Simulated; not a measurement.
# Si₁₆B: geometry relaxation (part 4 of 4)

Continued. System: Si₁₆B (defect cell, 17 atoms in the cell). Method: DFT LDA, scalar-relativistic, plane waves, PAW, PAW set soft_1, spin-polarised; cutoff 420 eV, 2×2×2 k-mesh, Fermi–Dirac smearing of 0.05 eV, collinear spins. It belongs to a series of runs on one base structure; here: end point B relaxed.

Geometry of the input (Å; fractional positions):
```
0.0000  5.4300  5.4300
5.4300  0.0000  5.4300
5.4300  5.4300  0.0000
Si 0.0000  0.0000  0.0000
Si 0.1250  0.1250  0.1250
Si -0.0000  0.0000  0.5000
Si 0.1250  0.1250  0.6250
Si -0.0000  0.5000  0.0000
Si 0.1250  0.6250  0.1250
Si -0.0000  0.5000  0.5000
Si 0.1250  0.6250  0.6250
Si 0.5000  -0.0000  0.0000
Si 0.6250  0.1250  0.1250
Si 0.5000  0.0000  0.5000
Si 0.6250  0.1250  0.6250
Si 0.5000  0.5000  0.0000
Si 0.6250  0.6250  0.1250
Si 0.5000  0.5000  0.5000
Si 0.6250  0.6250  0.6250
B  0.3801  0.3790  0.3681
```

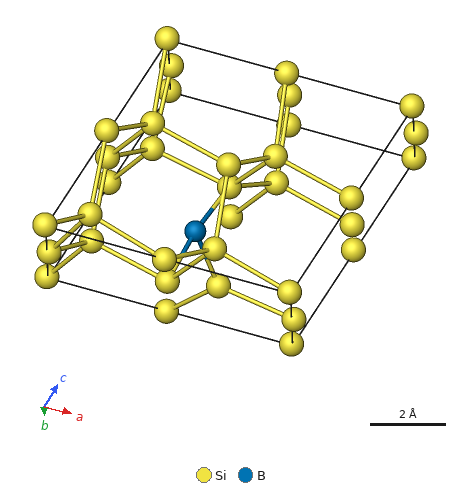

*The geometry at step 15 of the log (ball-and-stick view of the cell of the calculation, seen at an oblique angle).*

## Trajectory as extended XYZ, continued
```
17
Lattice="0.0000 5.4300 5.4300 5.4300 0.0000 5.4300 5.4300 5.4300 0.0000" Properties=species:S:1:pos:R:3:forces:R:3 step=13 energy=-9883.47287 accepted=F
Si   -0.0366    0.0031   -0.0587   -0.0365  -0.0278  -0.0477
Si    1.3574    1.3513    1.2506   -0.0011  -0.0334  -0.0298
Si    2.7030    2.7486   -0.0552    0.0237   0.0348  -0.0141
Si    4.0741    4.0653    1.3141    0.0052   0.0283   0.0173
Si    2.6560    0.0385    2.6862    0.0561  -0.0389  -0.0409
Si    4.0872    1.3465    3.9702   -0.0522   0.1267   0.1037
Si    5.4341    2.7040    2.6413    0.0177  -0.0642  -0.0322
Si    6.7762    4.0475    3.9825   -0.0882   0.0664   0.0541
Si    0.0709    2.6346    2.7162   -0.0929   0.1391  -0.1725
Si    1.3071    4.1127    3.9863    0.1849   0.0984   0.0201
Si    2.7314    5.4179    2.6661   -0.1428   0.0924   0.0044
Si    4.0282    6.8363    3.9956   -0.1305  -0.1514  -0.0460
Si    2.6781    2.7217    5.2592    0.1793   0.0274  -0.1156
Si    4.0879    4.0529    7.0490    0.0857  -0.0659  -0.5102
Si    5.4343    5.4898    5.2598    0.0462  -0.1608   0.0033
Si    6.8072    6.7834    6.7210    0.0478  -0.0431   0.2805
B     4.1603    4.0091    5.0378   -0.1024  -0.0278   0.5256
17
Lattice="0.0000 5.4300 5.4300 5.4300 0.0000 5.4300 5.4300 5.4300 0.0000" Properties=species:S:1:pos:R:3:forces:R:3 step=14 energy=-9883.50106
Si   -0.0354   -0.0073   -0.0787   -0.0158  -0.0135  -0.0118
Si    1.3545    1.3487    1.2265   -0.0025  -0.0023   0.0200
Si    2.7132    2.7379   -0.0761    0.0141   0.0200  -0.0107
Si    4.0593    4.0765    1.3016    0.0083  -0.0044  -0.0099
Si    2.6512    0.0490    2.6805    0.0194  -0.0236   0.0047
Si    4.0843    1.3534    3.9733   -0.0321   0.0189   0.0197
Si    5.4149    2.7242    2.6480    0.0059  -0.0174  -0.0160
Si    6.7771    4.0519    3.9825   -0.0121   0.0389   0.0223
Si    0.0676    2.6303    2.7009    0.0013  -0.0038   0.0052
Si    1.3225    4.1068    3.9725   -0.0020  -0.0105   0.0278
Si    2.7047    5.4316    2.6469    0.0286  -0.0287   0.0120
Si    4.0305    6.8022    3.9820    0.0164   0.0244   0.0175
Si    2.6867    2.7231    5.2504    0.0700   0.0112  -0.0569
Si    4.0925    4.0597    7.0690    0.0094  -0.0036   0.0901
Si    5.4472    5.4813    5.2670    0.0334  -0.0140  -0.0615
Si    6.7954    6.8082    6.7446   -0.0114   0.0100  -0.0056
B     4.1905    3.9854    5.1311   -0.1308  -0.0014  -0.0470
17
Lattice="0.0000 5.4300 5.4300 5.4300 0.0000 5.4300 5.4300 5.4300 0.0000" Properties=species:S:1:pos:R:3:forces:R:3 step=15 energy=-9883.50866
Si   -0.0278   -0.0143   -0.0804    0.0030   0.0077  -0.0036
Si    1.3615    1.3444    1.2259   -0.0040   0.0064  -0.0053
Si    2.7229    2.7339   -0.0776   -0.0041  -0.0013  -0.0063
Si    4.0671    4.0723    1.2993   -0.0041   0.0008   0.0050
Si    2.6510    0.0534    2.6923   -0.0050   0.0041  -0.0029
Si    4.0890    1.3494    3.9760   -0.0071   0.0121   0.0073
Si    5.4207    2.7182    2.6461    0.0029  -0.0060  -0.0038
Si    6.7865    4.0474    3.9799   -0.0062   0.0094   0.0093
Si    0.0739    2.6303    2.6963   -0.0004  -0.0005  -0.0004
Si    1.3312    4.1042    3.9701    0.0022  -0.0098   0.0094
Si    2.7099    5.4294    2.6415    0.0091  -0.0071   0.0011
Si    4.0359    6.8013    3.9754    0.0090   0.0056   0.0090
Si    2.6886    2.7112    5.2437   -0.0033  -0.0276  -0.0107
Si    4.0909    4.0670    7.0912    0.0098  -0.0059   0.0277
Si    5.4505    5.4687    5.2498    0.0252   0.0123  -0.0048
Si    6.7907    6.8006    6.7381   -0.0032  -0.0092  -0.0189
B     4.1142    4.0457    5.1543   -0.0237   0.0090  -0.0120
17
Lattice="0.0000 5.4300 5.4300 5.4300 0.0000 5.4300 5.4300 5.4300 0.0000" Properties=species:S:1:pos:R:3:forces:R:3 step=16 energy=-9883.50866
Si   -0.0278   -0.0143   -0.0804    0.0030   0.0077  -0.0036
Si    1.3615    1.3444    1.2259   -0.0040   0.0064  -0.0053
Si    2.7229    2.7339   -0.0776   -0.0041  -0.0013  -0.0063
Si    4.0671    4.0723    1.2993   -0.0041   0.0008   0.0050
Si    2.6510    0.0534    2.6923   -0.0050   0.0042  -0.0029
Si    4.0890    1.3494    3.9760   -0.0072   0.0121   0.0073
Si    5.4207    2.7182    2.6461    0.0029  -0.0060  -0.0038
Si    6.7865    4.0474    3.9799   -0.0062   0.0094   0.0093
Si    0.0739    2.6303    2.6963   -0.0004  -0.0005  -0.0004
Si    1.3312    4.1042    3.9701    0.0022  -0.0098   0.0094
Si    2.7099    5.4294    2.6415    0.0091  -0.0071   0.0011
Si    4.0359    6.8013    3.9754    0.0090   0.0056   0.0089
Si    2.6886    2.7112    5.2437   -0.0033  -0.0276  -0.0107
Si    4.0909    4.0670    7.0912    0.0098  -0.0059   0.0277
Si    5.4505    5.4687    5.2498    0.0252   0.0124  -0.0048
Si    6.7907    6.8006    6.7381   -0.0032  -0.0092  -0.0189
B     4.1142    4.0457    5.1543   -0.0237   0.0090  -0.0121
17
Lattice="0.0000 5.4300 5.4300 5.4300 0.0000 5.4300 5.4300 5.4300 0.0000" Properties=species:S:1:pos:R:3:forces:R:3 step=17 energy=-9883.50941
Si   -0.0244   -0.0143   -0.0837   -0.0074  -0.0144   0.0037
Si    1.3612    1.3484    1.2204    0.0024  -0.0046   0.0076
Si    2.7251    2.7346   -0.0820    0.0091   0.0093   0.0038
Si    4.0701    4.0712    1.2970    0.0052  -0.0005  -0.0019
Si    2.6460    0.0610    2.6941    0.0023  -0.0001  -0.0019
Si    4.0910    1.3500    3.9745    0.0093  -0.0103  -0.0163
Si    5.4256    2.7138    2.6407   -0.0026   0.0071  -0.0041
Si    6.7877    4.0480    3.9769    0.0068  -0.0082  -0.0171
Si    0.0769    2.6303    2.6963   -0.0033   0.0055  -0.0015
Si    1.3371    4.0997    3.9728    0.0091   0.0128  -0.0070
Si    2.7145    5.4259    2.6421   -0.0026  -0.0010   0.0036
Si    4.0401    6.8006    3.9757   -0.0112  -0.0066  -0.0133
Si    2.6896    2.7005    5.2422    0.0030   0.0120   0.0145
Si    4.0891    4.0703    7.1063   -0.0112   0.0099  -0.0154
Si    5.4524    5.4635    5.2450   -0.0126  -0.0148   0.0099
Si    6.7911    6.7904    6.7331    0.0013   0.0076   0.0193
B     4.0834    4.0692    5.1705    0.0023  -0.0037   0.0161
```

## Results in brief

- outcome: converged
- electrons treated: 67
- free energy: −9883.5094 eV
- Fermi energy: 6.566 eV
- net moment of the cell: 0.00 μB
- integrated absolute moment: 0.00 μB
- final volume: 320.21 Å³
- largest force (length of the vector) at the end: 0.022 eV/Å
- hardware: 2 threads of Arm Neoverse V2, 24 GiB of memory available, shared host
- wall time: 2.2 min (CPU time 4.4 min)
- peak memory: 0.62 GiB

## Remarks

Warnings of the run: the PAW datasets were made with another functional; starting moments were lost or changed. The k-point mesh may be coarse for a cell of this size, so the results may not be converged.
